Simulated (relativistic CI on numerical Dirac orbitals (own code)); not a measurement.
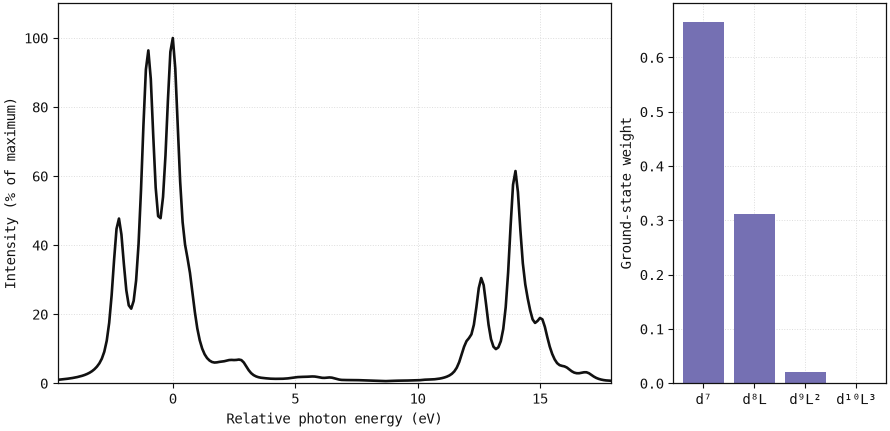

L₂,₃ X-ray absorption of nominal Co²⁺ (d⁷) with Δ = 4.8, U_dd = 7.5, U_pd = 8.8, 10Dq = 1.7 (ligand 0.3), V(eg) = 2.85, V(t2g) = −1.34 eV, final-state hopping scaled by 0.9. Charge-transfer multiplet model of a cubic metal–ligand cluster, up to 3 ligand holes (L), atomic integrals computed for Dirac–Coulomb–Breit ions and scaled by 0.8, 300 K, Voigt broadening (Lorentzian 0.4 eV, Gaussian 0.3 eV). Energies are counted from the highest peak in the lower part of the range.

Describe the spectrum and the ground state.

Answer. The main maxima lie at −2.2 eV (48), −1.0 eV (96), 0.0 eV (100), 12.6 eV (30), 14.0 eV (61) and 15.0 eV (19), heights in % of the largest. The features below about 9 eV belong to the L₃ edge, those above mostly to the L₂ edge. The ground state is 67 % d⁷, 31 % d⁸L and 2 % d⁹L², with 7.36 d electrons and S = 0.52.
